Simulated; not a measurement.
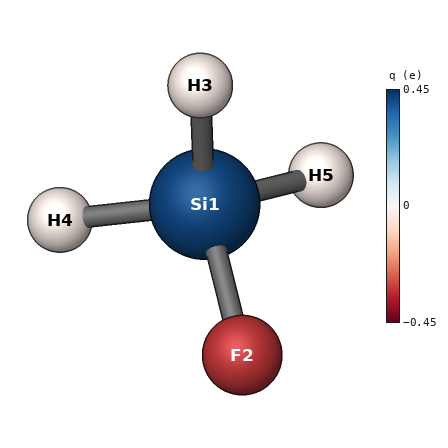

Atoms are coloured by their Mulliken charges. The geometry was computed by an optimisation with PBE0-D4/def2-TZVP. No frequency run is at hand to confirm it as a minimum. Method: RKS PBE0-D4/def2-TZVP.

Give the Mulliken charges atom by atom.

```tsv
atom	value (e)
Si1	0.41
F2	−0.32
H3	−0.03
H4	−0.03
H5	−0.03
```

Mulliken values depend strongly on the basis set and can even reverse the polarity of a bond.

The PBE0-D4/def2-TZVP relaxation behind this (5 atoms in its input) took 1.1 s on 2 threads of Intel Xeon 6975P-C. The host was shared with other jobs. The program was a development build.
